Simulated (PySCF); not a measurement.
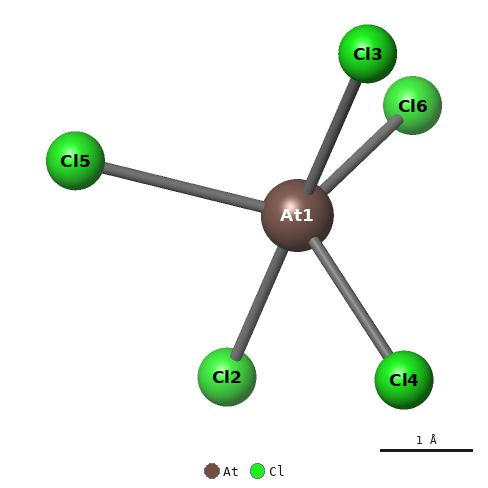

Atoms carry their numbers in the input. The geometry was computed by an optimisation with B3LYP/def2-SVP with core potentials.

Give these bond angles: Cl2–At1–Cl3, Cl2–At1–Cl4, Cl4–At1–Cl5.

```csv
angle,degrees
Cl2–At1–Cl3,180.0
Cl2–At1–Cl4,90.0
Cl4–At1–Cl5,120.0
```

Cost: the run behind this (6 atoms in its input) took 1.7 min on 4 threads (processor not recorded).
